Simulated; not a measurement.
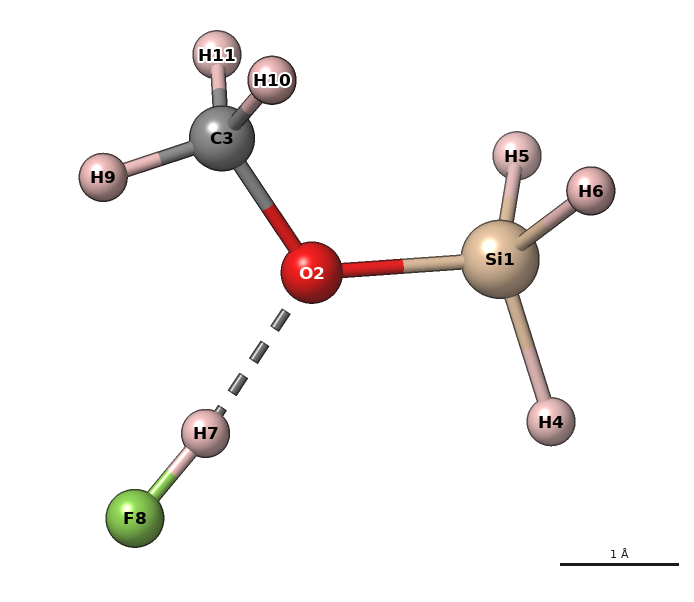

Broken lines mark hydrogen bonds. The geometry was computed by an optimisation with PBE0-D4/def2-TZVP.

Give donor, acceptor, H···A distance and D–H···A angle of each hydrogen bond.

```csv
D–H···A,D–H (Å),H···A (Å),angle (°),kind
F8–H7···O2,0.94,1.64,173,intermolecular
```

Time and hardware: the PBE0-D4/def2-TZVP run behind this (11 atoms in its input) took 41 s on 4 threads (processor not recorded). The program was a development build.
